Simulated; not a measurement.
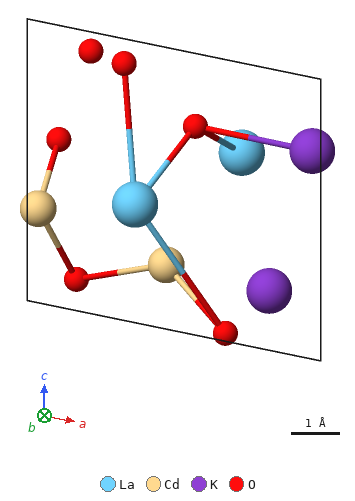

Starting frame of a dynamics run of an amorphous cell of composition KLaCdO$_{3}$ (12 atoms in the cell). A ball-and-stick model of the simulation cell, seen along the b axis. Bonds to atoms that aren't drawn are left out.

These are results of an electronic-structure code, DFT, PAW plane waves, PBE, not measurements.

The input:
```yaml
crystal:
  lattice:
    - [6.209642, -0.366076, -1.348234]
    - [-0.071014, 6.245448, -0.549794]
    - [0.095185, 0.180456, 5.982537]
  atoms:
    - { symbol: La, position: [0.363689, 0.020115, 0.415598] }
    - { symbol: La, position: [0.727567, 0.666806, 0.677519] }
    - { symbol: Cd, position: [0.469834, 0.452226, 0.224167] }
    - { symbol: Cd, position: [0.03366, 0.492123, 0.330185] }
    - { symbol: K, position: [0.821111, 0.918067, 0.206903] }
    - { symbol: K, position: [0.96782, 0.183115, 0.734868] }
    - { symbol: O, position: [0.164005, 0.72564, 0.107298] }
    - { symbol: O, position: [0.103981, 0.774041, 0.590833] }
    - { symbol: O, position: [0.326588, 0.016255, 0.908259] }
    - { symbol: O, position: [0.569333, 0.290945, 0.737324] }
    - { symbol: O, position: [0.67155, 0.258465, 0.02439] }
    - { symbol: O, position: [0.21327, 0.51066, 0.927735] }
kpoints:
  mp_grid: { grid: [3, 3, 3] }
magnetization:
  spin_polarized: false
scf:
  occupations: { method: cold, width: 0.15 }
hamiltonian:
  pseudopotentials: { kind: paw }
  xc: pbe
basis:
  ecutwfc: 420
md:
  timestep: 1.0
  n_steps: 60
  ensemble: npt_langevin
  temperature: 600.0
  initial_velocities: maxwell_boltzmann
  seed: 312209
  pressure: 0.0
```

Run as
```bash
dft run input.yaml --threads 2 --pin off --max-ram 2560MiB --backend cpu --events-out ev --progress --plain --runs-dir out
```

> Predict how the run goes.

The mean temperature in the second half is 3549 K (standard deviation 661 K). That is above the set 600 K, because the structure releases potential energy faster than the thermostat removes it. The potential energy still changes at the end, so equilibrium isn't shown. The pressure hasn't settled at its target of 0.0 GPa. The potential energy in the second half lies on average 567 meV per atom below the first frame. The mean pressure there is 2.1 GPa. The volume ends +12.2 % from the start. Root-mean-square distances from the starting positions over the second half, with the common drift of all atoms taken out: O 0.70 Å, La 0.40 Å, K 0.31 Å, Cd 0.26 Å. The run lasts only 60 fs, too short to tell vibration from diffusion. The conserved quantity stays between −0.32 and 0.11 meV per atom of its start. A straight-line fit has a slope that amounts to −0.12 meV per atom over 60 fs (under 0.1 % of the mean kinetic energy), and the ripple about it is under 0.1 % of the kinetic energy's fluctuation. With a drift under 2 % and a ripple under 7 %, the integration is accurate.

Along the run (each row but the first and the last is the mean over the interval that it begins):

```
time (fs)  potential energy (meV/atom)  T (K)  p (GPa)
      0.0                          0.0    550     -2.0
      7.0                        -37.4    987     -0.3
     14.0                        -79.0   1197      2.4
     21.0                       -153.9   1633      3.0
     28.0                       -290.1   2409      1.4
     35.0                       -429.5   3046      0.4
     42.0                       -596.3   3870      0.9
     49.0                       -733.9   4321      3.2
     56.0                       -753.1   4128      5.2
```

The paths of the atoms:

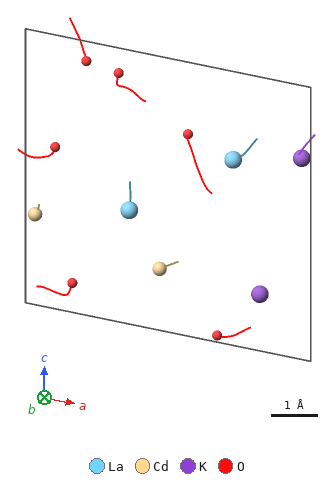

Limits of the set-up: the periodic images lie only 6.0 Å apart, so the values are limited by the cell's size.

Time and hardware: the run behind this (12 atoms in its input) needed 28 min of wall time on 2 threads of Arm Neoverse N1, with a peak memory of 0.88 GiB. The host was shared with other jobs. The program was a development build.
